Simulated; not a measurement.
# CH3Li: molecular dynamics, part 2 of 2

Aim: follow the molecule's vibrations and see whether its bonds hold. The start is relaxed first. Runs: 266 steps of 0.5 fs under a Langevin thermostat at 1500 K; 266 steps of 0.5 fs under a Nosé-Hoover thermostat at 300 K; 266 steps of 1 fs under a Nosé-Hoover thermostat at 1000 K. SMILES of the start: [Li][CH3].

UKS PBE/6-31G*. Earlier steps stand in the parts before.

## (11) Positions and forces

Positions (Å) and forces (eV/Å):

```xyz
5
time_fs=16.5 T=253 dE=-0.1067
Li   -0.424   -0.142   -1.681   -0.283   -0.034   -0.504
C     0.539    0.149   -0.081    1.454    0.875    1.168
H     1.595    0.586   -0.097   -0.639   -0.222   -0.514
H     0.120    0.779    0.734   -0.486    0.215   -0.203
H     0.744   -0.757    0.503   -0.046   -0.835    0.054
5
time_fs=33.0 T=262 dE=-0.0854
Li   -0.431   -0.115   -1.722   -0.164   -0.157   -0.084
C     0.567    0.133   -0.020   -1.817   -0.983    0.653
H     1.446    0.570   -0.439    1.260    0.720    0.033
H    -0.065    0.853    0.583    0.823   -0.464   -0.247
H     0.791   -0.814    0.555   -0.102    0.883   -0.355
5
time_fs=50.0 T=268 dE=0.0091
Li   -0.495   -0.141   -1.807    0.448    0.090    0.719
C     0.569    0.130   -0.018    1.238    2.022   -0.618
H     1.612    0.654   -0.087   -1.079   -0.639   -0.592
H     0.144    0.840    0.720   -0.699    0.140   -0.100
H     0.838   -0.676    0.627    0.092   -1.612    0.591
5
time_fs=66.5 T=175 dE=-0.1339
Li   -0.448   -0.149   -1.707   -0.034    0.074   -0.170
C     0.582    0.164   -0.033   -1.425   -0.625   -0.154
H     1.567    0.568   -0.203    0.691    0.294    0.157
H    -0.064    0.810    0.618    0.598   -0.400   -0.078
H     0.618   -0.898    0.333    0.170    0.657    0.245
5
time_fs=83.0 T=324 dE=-0.0303
Li   -0.413   -0.133   -1.671   -0.387   -0.091   -0.686
C     0.532    0.150   -0.083    2.387   -0.095    0.252
H     1.617    0.557   -0.138   -1.135   -0.208   -0.276
H     0.116    0.722    0.715   -0.899    1.363    0.828
H     0.729   -0.748    0.518    0.035   -0.969   -0.117
5
time_fs=100.0 T=251 dE=-0.0612
Li   -0.476   -0.136   -1.791    0.197    0.021    0.428
C     0.591    0.145    0.015   -1.904   -0.738   -0.201
H     1.492    0.600   -0.338    1.146    0.355   -0.015
H    -0.025    0.887    0.604    0.594   -0.778   -0.098
H     0.734   -0.875    0.488   -0.033    1.140   -0.115
5
time_fs=116.5 T=344 dE=-0.1124
Li   -0.502   -0.134   -1.823    0.475    0.035    0.751
C     0.582    0.130    0.001    0.878    0.478   -0.897
H     1.585    0.649   -0.146   -0.597   -0.451   -0.248
H     0.076    0.851    0.643   -0.615    0.336    0.397
H     0.829   -0.722    0.648   -0.141   -0.398   -0.003
5
time_fs=133.0 T=355 dE=-0.1452
Li   -0.419   -0.130   -1.681   -0.325   -0.094   -0.525
C     0.562    0.151   -0.056   -1.457   -0.725    1.083
H     1.542    0.546   -0.265    0.804    0.577    0.207
H    -0.067    0.796    0.644    0.903   -0.312   -0.540
H     0.677   -0.842    0.469    0.075    0.553   -0.226
```

On run 2: Against a set 300 K the second half averages 299 K with a spread of 58 K. A thermostat time of 1 fs is as short as the fastest vibrations or shorter, so the thermostat can drive swings of its own. The conserved energy strays from its start by at most 0.33 meV/atom, 1.4 % of the mean kinetic energy, which is good for a step of 0.5 fs. The bonding pattern survives the run.

## (12) Run 3

266 steps of 1 fs under a Nosé-Hoover thermostat at 1000 K, starting from the last frame of an earlier run, with new velocities.

input.yaml reads:

```yaml
crystal:
  periodic: [false, false, false]
  atoms:
    - { symbol: Li, position_ang: [-0.41904, -0.129588, -1.680926] }
    - { symbol: C, position_ang: [0.562087, 0.150712, -0.0563] }
    - { symbol: H, position_ang: [1.541798, 0.546359, -0.264727] }
    - { symbol: H, position_ang: [-0.067185, 0.796108, 0.643631] }
    - { symbol: H, position_ang: [0.677018, -0.842364, 0.468464] }
magnetization:
  spin_polarized: true
basis:
  gaussian: { orbitals: "6-31G*" }
hamiltonian:
  xc: pbe
md:
  timestep: 1.0
  n_steps: 266
  ensemble: nvt_nose_hoover
  temperature: 1000.0
  initial_velocities: maxwell_boltzmann
  seed: 195841
  nose_hoover: { tau: 20.0, chain_length: 5 }
```

Started as:

```sh
> dft run input.yaml --threads 1 --pin off --max-ram 2048MiB --backend cpu --events-out ev --progress --plain --runs-dir out
```

Log, cut to the lines that bear on the results:

```text
Warning: RAYON_NUM_THREADS=1 ignored (pool sized by the plan → 1); use --threads N
[...]
Functional definition: PBE
[...]
422 factors; their error is unknown
[...]
mean field -1287.04938900 eV, -47.2981926523 hartree, gradient 1.8e-5 eV, S^2 0.000000; 0 other end points of the search recorded, 0 dependent functions left out
[...]
reference -1287.04944197 eV, -47.2981945990 hartree; 6, 6 occupied and 30, 30 virtual orbitals, 422 factors
md step     0: t =     0.00 fs  T =  1000.0 K  F+E_penalty+E_count = -1287.04938900 eV  E_kin = 0.387780 eV  conserved = -1286.66160900 eV  (25 SCF iters)
[...]
md step    20: t =    20.00 fs  T =   323.0 K  F+E_penalty+E_count = -1286.69743701 eV  E_kin = 0.125269 eV  conserved = -1286.65021553 eV  (27 SCF iters)
[...]
md step    40: t =    40.00 fs  T =  1253.6 K  F+E_penalty+E_count = -1286.59870900 eV  E_kin = 0.486111 eV  conserved = -1286.65118886 eV  (26 SCF iters)
[...]
md step    60: t =    60.00 fs  T =  1096.7 K  F+E_penalty+E_count = -1286.52190483 eV  E_kin = 0.425260 eV  conserved = -1286.64272304 eV  (26 SCF iters)
[...]
md step    79: t =    79.00 fs  T =  1492.7 K  F+E_penalty+E_count = -1286.81716871 eV  E_kin = 0.578857 eV  conserved = -1286.64659865 eV  (26 SCF iters)
md step    80: t =    80.00 fs  T =  1773.4 K  F+E_penalty+E_count = -1286.95533027 eV  E_kin = 0.687703 eV  conserved = -1286.65429050 eV  (27 SCF iters)
```

## (13) The output, continued: dynamics from the last frame of an earlier run

Output, continued, cut to the lines that bear on the results:

```text
md step    81: t =    81.00 fs  T =  1851.7 K  F+E_penalty+E_count = -1287.01869785 eV  E_kin = 0.718058 eV  conserved = -1286.66062816 eV  (27 SCF iters)
[...]
md step   106: t =   106.00 fs  T =  1060.2 K  F+E_penalty+E_count = -1286.92573941 eV  E_kin = 0.411126 eV  conserved = -1286.64978323 eV  (27 SCF iters)
[...]
md step   131: t =   131.00 fs  T =   767.7 K  F+E_penalty+E_count = -1286.89613767 eV  E_kin = 0.297717 eV  conserved = -1286.65932165 eV  (27 SCF iters)
[...]
md step   156: t =   156.00 fs  T =   768.5 K  F+E_penalty+E_count = -1286.44847090 eV  E_kin = 0.298014 eV  conserved = -1286.64197169 eV  (28 SCF iters)
[...]
md step   181: t =   181.00 fs  T =  1470.7 K  F+E_penalty+E_count = -1286.39846415 eV  E_kin = 0.570322 eV  conserved = -1286.64344459 eV  (27 SCF iters)
md step   182: t =   182.00 fs  T =  2050.9 K  F+E_penalty+E_count = -1286.63120091 eV  E_kin = 0.795286 eV  conserved = -1286.65779274 eV  (27 SCF iters)
```

## (14) The output, continued: dynamics from the last frame of an earlier run

The log, continued, cut to the lines that bear on the results:

```text
md step   183: t =   183.00 fs  T =  2210.8 K  F+E_penalty+E_count = -1286.68270765 eV  E_kin = 0.857303 eV  conserved = -1286.65112554 eV  (27 SCF iters)
[...]
md step   204: t =   204.00 fs  T =   699.6 K  F+E_penalty+E_count = -1286.54253234 eV  E_kin = 0.271302 eV  conserved = -1286.64883409 eV  (29 SCF iters)
[...]
md step   225: t =   225.00 fs  T =   608.6 K  F+E_penalty+E_count = -1286.61552586 eV  E_kin = 0.235999 eV  conserved = -1286.64489966 eV  (28 SCF iters)
[...]
md step   246: t =   246.00 fs  T =   693.9 K  F+E_penalty+E_count = -1286.69365278 eV  E_kin = 0.269085 eV  conserved = -1286.64751558 eV  (27 SCF iters)
[...]
md step   265: t =   265.00 fs  T =  1329.9 K  F+E_penalty+E_count = -1286.85227877 eV  E_kin = 0.515711 eV  conserved = -1286.64786199 eV  (27 SCF iters)
[...]
md step   266: t =   266.00 fs  T =  1450.4 K  F+E_penalty+E_count = -1286.89764295 eV  E_kin = 0.562453 eV  conserved = -1286.65575526 eV  (48 SCF iters)
Total energy: -1286.89768717 eV, -47.2926177128 hartree
Atom 0 at    -0.482658    -0.145325    -1.775230 Å, force     0.355678     0.023860     0.358400 eV/Å
Atom 1 at     0.594781     0.127808    -0.001451 Å, force    -0.430240     3.483828    -2.502627 eV/Å
Atom 2 at     1.586906     0.613981    -0.146451 Å, force     0.023032    -0.727936    -0.017385 eV/Å
Atom 3 at     0.019639     0.998187     0.420403 Å, force    -0.094855    -0.784504     0.321669 eV/Å
Atom 4 at     0.593521    -0.730809     0.569133 Å, force     0.146384    -1.995249     1.839943 eV/Å
Dipole moment:    -0.569548    -0.086640    -0.781177 e Å
```

It took 4 min on 1 thread of Arm Neoverse V2, shared host; peak memory 0.092 GiB.

## (15) The trajectory

One step in 11; energies are changes from step 0:

| time (fs) | T (K) | potential energy change (meV/atom) | conserved energy change (meV/atom) |
| --- | --- | --- | --- |
| 0.0 | 1000 | 0.0 | 0.00 |
| 11.0 | 641 | 30.5 | 0.39 |
| 22.0 | 678 | 45.3 | 0.86 |
| 33.0 | 1309 | 48.4 | 2.14 |
| 44.0 | 1172 | 102.8 | 3.58 |
| 55.0 | 630 | 144.5 | 4.35 |
| 66.0 | 554 | 145.1 | 4.10 |
| 77.0 | 1256 | 71.4 | 3.31 |
| 88.0 | 405 | 99.1 | 2.34 |
| 99.0 | 591 | 68.8 | 1.67 |
| 110.0 | 722 | 44.0 | 1.08 |
| 121.0 | 569 | 46.7 | 0.71 |
| 132.0 | 699 | 36.3 | 0.38 |
| 143.0 | 1033 | 31.2 | 0.36 |
| 154.0 | 1550 | 47.0 | 0.84 |
| 165.0 | 1896 | 67.4 | 1.02 |
| 176.0 | 1492 | 119.5 | 1.11 |
| 187.0 | 2398 | 52.4 | 2.93 |
| 198.0 | 1475 | 65.8 | 2.93 |
| 209.0 | 658 | 97.4 | 1.69 |
| 220.0 | 1391 | 30.9 | 1.64 |
| 231.0 | 897 | 60.2 | 2.93 |
| 242.0 | 457 | 89.5 | 3.34 |
| 253.0 | 709 | 72.4 | 2.51 |
| 264.0 | 1344 | 35.9 | 2.15 |
| 266.0 | 1450 | 30.3 | 1.17 |

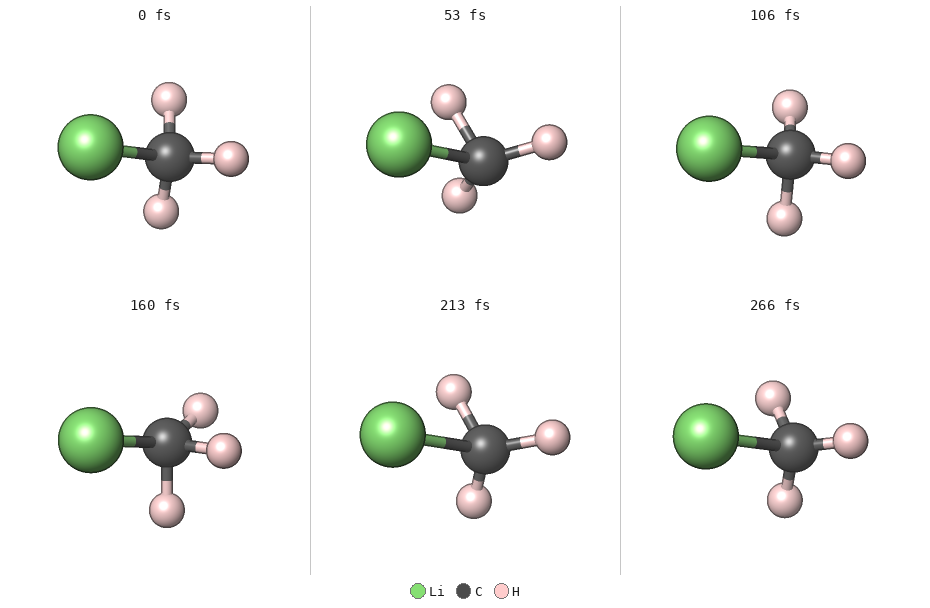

Six frames of the run, seen from a free direction. Sticks join atoms within a bonding distance in each frame.

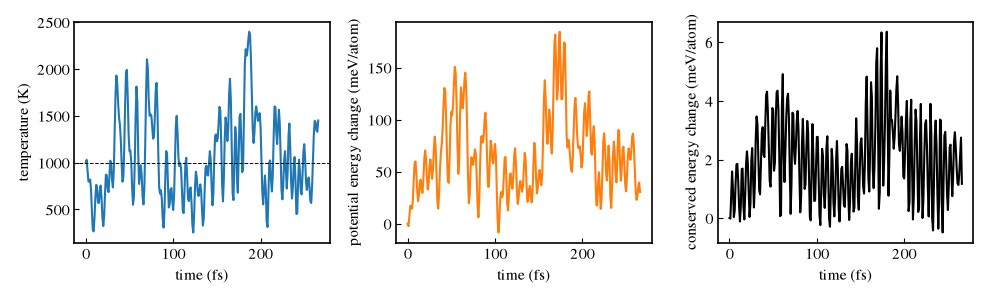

Traces against time; each panel has its own scale. The dashed line is the set temperature.

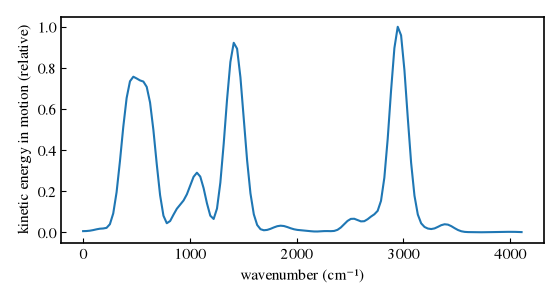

Power spectrum of the mass-weighted velocities; a run of 266 fs resolves no finer than about 250 cm⁻¹.

Maxima of the velocity power spectrum (cm⁻¹, relative height; resolution about 250 cm⁻¹): 470 (76), 1070 (29), 1410 (92), 2950 (100).

## (16) Frames from the trajectory

Extended XYZ, with forces in eV/Å:

```xyz
5
time_fs=33.0 T=1309 dE=0.2422
Li   -0.472   -0.172   -1.818    0.327    0.204    0.685
C     0.570    0.163    0.005   -0.159   -0.652    0.701
H     1.558    0.652   -0.188    0.020   -0.713   -0.134
H     0.146    0.936    0.752   -0.027   -1.381   -0.588
H     0.723   -0.940    0.496   -0.161    2.542   -0.664
5
time_fs=66.0 T=554 dE=0.7257
Li   -0.403   -0.101   -1.599   -0.769   -0.394   -1.398
C     0.573    0.121   -0.130   -0.634   -1.531    4.132
H     1.565    0.546    0.025    0.078    1.383   -0.210
H    -0.379    0.762    0.314    2.198   -0.407   -0.463
H     0.722   -0.649    0.819   -0.873    0.948   -2.061
5
time_fs=100.0 T=495 dE=0.3832
Li   -0.450   -0.188   -1.809    0.199    0.298    0.671
C     0.555    0.171   -0.005   -1.836   -0.399    1.694
H     1.495    0.624   -0.210    1.994   -0.374   -0.791
H     0.339    0.949    0.849   -0.775   -1.464   -1.014
H     0.613   -0.911    0.474    0.418    1.938   -0.560
5
time_fs=133.0 T=495 dE=0.2673
Li   -0.484   -0.120   -1.746    0.406   -0.199    0.314
C     0.602    0.129   -0.045   -1.724   -1.860    1.501
H     1.596    0.520   -0.049    0.862    1.366   -0.308
H    -0.217    0.809    0.375    1.162    0.115   -0.046
H     0.750   -0.637    0.834   -0.706    0.579   -1.462
5
time_fs=166.0 T=1675 dE=0.4457
Li   -0.345   -0.188   -1.642   -0.553    0.091   -0.706
C     0.489    0.206   -0.067    0.909    0.240    2.021
H     1.542    0.454   -0.409   -0.257   -0.874   -0.230
H     0.586    0.749    0.951   -0.883   -0.855   -1.102
H     0.378   -0.953    0.161    0.784    1.398    0.016
5
time_fs=200.0 T=1388 dE=0.2950
Li   -0.558   -0.116   -1.874    0.715   -0.042    0.916
C     0.633    0.118    0.031   -1.052    1.542   -0.283
H     1.688    0.537   -0.098   -1.130   -0.243    0.115
H    -0.095    0.971    0.466    1.615   -1.453   -0.494
H     0.674   -0.714    0.767   -0.148    0.196   -0.254
5
time_fs=233.0 T=1418 dE=0.0757
Li   -0.373   -0.149   -1.640   -0.747   -0.136   -1.131
C     0.524    0.172   -0.070    0.409   -0.374    0.965
H     1.585    0.342   -0.376   -0.150    0.415    0.431
H     0.146    0.883    0.708    0.537   -0.200   -0.369
H     0.554   -0.848    0.398   -0.050    0.295    0.104
5
time_fs=266.0 T=1450 dE=0.1517
Li   -0.483   -0.145   -1.775    0.356    0.024    0.358
C     0.595    0.128   -0.002   -0.430    3.484   -2.503
H     1.587    0.614   -0.146    0.023   -0.728   -0.017
H     0.020    0.998    0.420   -0.095   -0.784    0.322
H     0.594   -0.731    0.569    0.146   -1.995    1.840
```

Reading of run 3. Against a set 1000 K the second half averages 1117 K with a spread of 444 K. The conserved energy strays from its start by at most 6.37 meV/atom, 7.9 % of the mean kinetic energy, which is poor: the step of 1 fs is too long for the fastest motion. The bonds all hold.

## (17) Summary of results

The summary covers parts 1 to 2.

| quantity | value |
| --- | --- |
| relaxation of the start | 3 moves, 0.057 eV lower |
| run 1: length | 266 steps of 0.5 fs |
| run 1: temperature, first and last step | 1200 and 1097 K |
| run 1: temperature, second half | mean 975 K, from 786 to 1263 K |
| run 1: potential energy, second half | +45 meV/atom from this run's first step |
| run 1: bonds formed or broken | 0 |
| run 2: length | 266 steps of 0.5 fs |
| run 2: temperature, first and last step | 300 and 355 K |
| run 2: temperature, second half | mean 299 K, from 175 to 445 K |
| run 2: potential energy, second half | -22 meV/atom from this run's first step |
| run 2: largest change of the conserved energy | 0.33 meV/atom |
| run 2: bonds formed or broken | 0 |
| run 3: length | 266 steps of 1 fs |
| run 3: temperature, first and last step | 1000 and 1450 K |
| run 3: temperature, second half | mean 1117 K, from 314 to 2398 K |
| run 3: potential energy, second half | +74 meV/atom from this run's first step |
| run 3: largest change of the conserved energy | 6.37 meV/atom |
| run 3: bonds formed or broken | 0 |

In words: Mean temperatures of the second halves: 975 K, 299 K, 1117 K. No bond formed or broke in any run. 266 fs on 5 atoms is far too short and small for converged averages. The nuclei move classically, without zero-point motion, which matters most for hydrogen.
